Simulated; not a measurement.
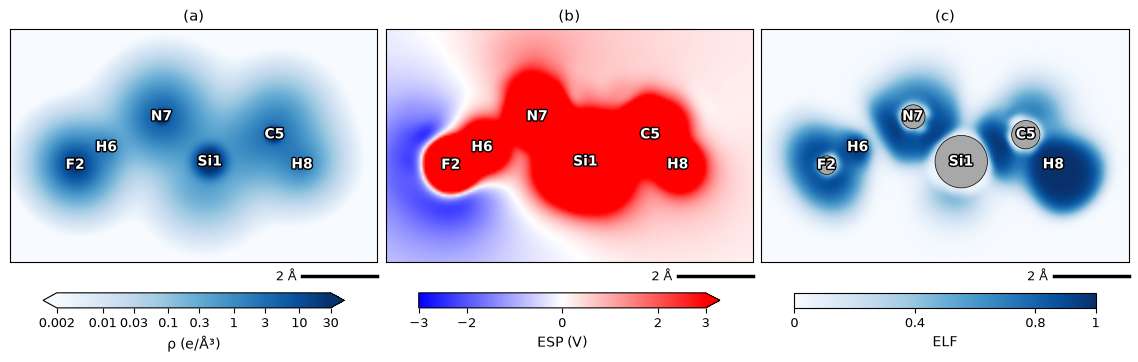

Figure 1: CH7NSi···HF. (a) total electron density; (b) electrostatic potential; (c) electron localisation function on the plane of atoms C5, Si1 and N7. Grey discs cover the atomic cores in the ELF map.

The product side of a reaction path; geometry: PBE0-D4/def2-TZVP.

Computed with RKS PBE0-D4/def2-TZVPP.

Input file:

```
crystal:
  periodic: [false, false, false]
  atoms:
    - {symbol: Si, position_ang: [-0.589156, -0.076948, 0.119494]}
    - {symbol: F, position_ang: [1.162818, -3.202185, 0.331404]}
    - {symbol: H, position_ang: [-1.383564, -0.856790, -0.861545]}
    - {symbol: H, position_ang: [-0.956222, -0.455847, 1.506351]}
    - {symbol: C, position_ang: [-0.862577, 1.749780, -0.140523]}
    - {symbol: H, position_ang: [1.136812, -2.258434, 0.176768]}
    - {symbol: N, position_ang: [1.076053, -0.596968, -0.092938]}
    - {symbol: H, position_ang: [-1.917122, 1.999076, 0.007462]}
    - {symbol: H, position_ang: [-0.276472, 2.343776, 0.565248]}
    - {symbol: H, position_ang: [-0.586536, 2.052648, -1.153703]}
    - {symbol: H, position_ang: [1.454399, -0.483673, -1.025264]}
    - {symbol: H, position_ang: [1.741667, -0.214436, 0.567247]}
basis:
  gaussian: {orbitals: def2-TZVPP}
hamiltonian: {xc: pbe0, dispersion: d4}
output: {orbitals: {seedname: orbitals}}
```

Command:

```sh
dft run in.yaml --threads 4 --pin off --events-out ev --progress --plain --max-ram 9574MiB
```

What does the map show?

- Atoms in the plane: Si, F, C, H and N.
- N7···H6 (1.68 Å): the density falls to about 0.37 e/Å³ on the way; the ELF dips to about 0.35 between them: a closed-shell contact with the geometry of a hydrogen bond.
- Si–N (1.76 Å): the density is about 1.1 e/Å³ at the midpoint; the ELF peaks at about 0.95 between the atoms (a polar covalent bond).
- C–Si (1.87 Å): ρ at the midpoint is about 0.99 e/Å³; the ELF peaks at about 0.95 between the atoms, as expected for a shared electron pair.
- F–H (0.96 Å): the density is about 4.5 e/Å³ at the midpoint; the ELF climbs to about 0.95 towards the hydrogen, as it does in any bond to H; an ordinary covalent bond to hydrogen.
- C–H (1.09 Å): ρ at the midpoint is about 2 e/Å³; the ELF climbs to about 1 towards the hydrogen; an ordinary covalent bond to hydrogen.
- The ELF also peaks beside F2, away from the bonds: lone-pair regions.
- Outside the dense part of the complex the potential is most negative (−2.4 V) near F2.

Cost: the PBE0-D4/def2-TZVPP run behind this (12 atoms in its input) needed 6.5 s of wall time on 4 threads of AMD EPYC. The host was shared with other jobs. The program was a development build.
